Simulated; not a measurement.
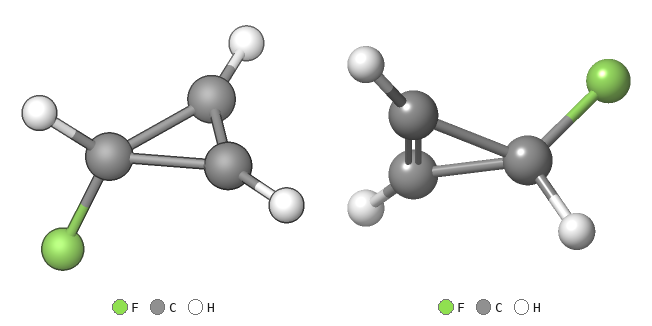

Both panels show the same species.

The computed structure is the end point of a PBE0-D4/def2-TZVP optimisation. No frequency run is at hand to confirm it as a minimum.

Identify the structure.

It has 7 atoms: 3 carbon, 3 hydrogen and 1 fluorine (C3H3F). SMILES: `FC1C=C1`. Independent rings (smallest set): 1 of 3 members. Among its groups: alkene, C–F bond. The point group is Cs.

The parts below concern this one geometry. Atoms keep their numbers from picture to picture.

## Shape

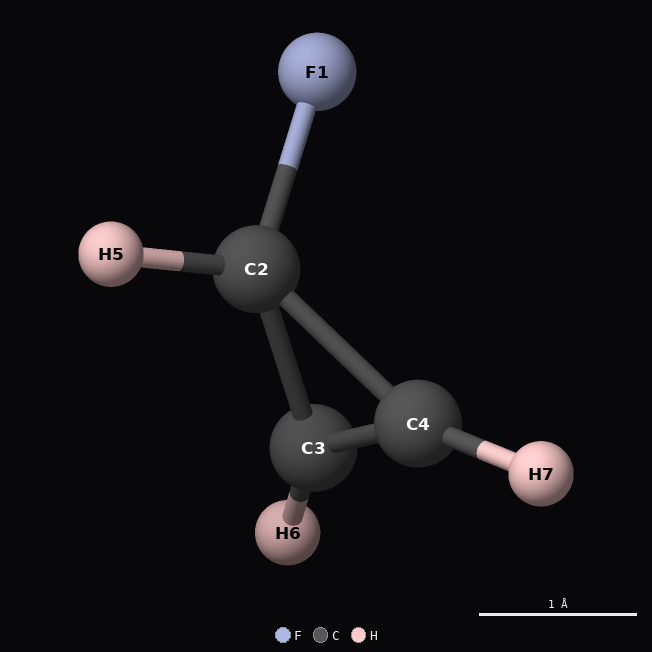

Numbered structure. No frequency run is at hand to confirm it as a minimum.

What are the angles F1–C2–C3, F1–C2–H5, C3–C2–C4, C3–C2–H5, C2–C3–C4, C2–C3–H6, C4–C3–H6?

| angle | degrees |
| --- | --- |
| F1–C2–C3 | 118.4 |
| F1–C2–H5 | 108.2 |
| C3–C2–C4 | 52.9 |
| C3–C2–H5 | 124.9 |
| C2–C3–C4 | 63.5 |
| C2–C3–H6 | 147.0 |
| C4–C3–H6 | 149.4 |

## Dipole moment

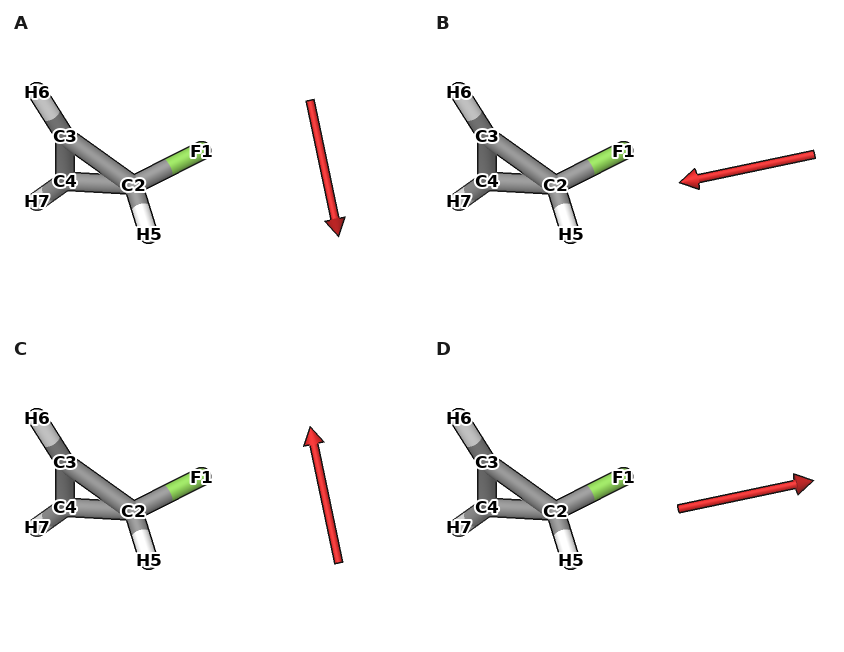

The same molecule four times, each with an arrow. No frequency run is at hand to confirm it as a minimum. Properties computed with RKS PBE0-D4/def2-TZVP.

Which arrow points along the dipole moment, from the negative to the positive end?

B. The dipole moment is 2.27 D; it points from the side of F1 to the side of H6, H7 (the outermost atoms at the two ends).

## Electronic properties

No frequency run is at hand to confirm it as a minimum. Level of theory: RKS PBE0-D4/def2-TZVPP.

What is the HOMO–LUMO gap?

8.07 eV.

Estimate the HOMO energy (Kohn–Sham orbital).

−8.42 eV.

What is the dispersion correction?

−7.5 kJ/mol.

## Charges

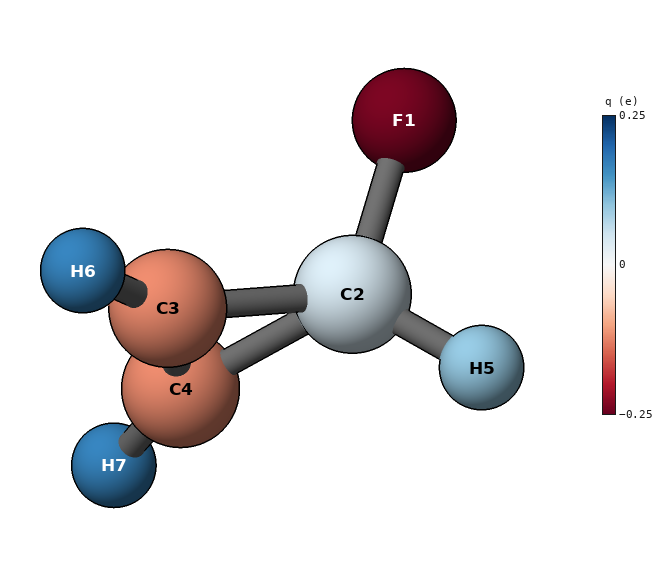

Atoms are coloured by their Mulliken charges. No frequency run is at hand to confirm it as a minimum. Method: RKS PBE0-D4/def2-TZVP.

Which atom carries the highest charge (most positive or least negative)?

H6, H7 (0.17 e).

And the lowest?

F1 (−0.24 e).

List the Mulliken charges.

```json
{"atom": "F1", "value (e)": "−0.24"}
{"atom": "C2", "value (e)": "0.04"}
{"atom": "C3", "value (e)": "−0.12"}
{"atom": "C4", "value (e)": "−0.12"}
{"atom": "H5", "value (e)": "0.10"}
{"atom": "H6", "value (e)": "0.17"}
{"atom": "H7", "value (e)": "0.17"}
```

Mulliken values depend strongly on the basis set and can even reverse the polarity of a bond.

Wall times with 7 atoms in the input: PBE0-D4/def2-TZVPP, 1.8 s; PBE0-D4/def2-TZVP relaxation, 14 s. They ran on 2 threads of Arm Neoverse V1. Launch command: `dft run in.yaml --threads 2 --pin off --events-out ev --progress --plain --max-ram 4352MiB`. The times give a sense of scale, and aren't a controlled comparison. The hosts were shared, so the times are rough. The program was a development build.
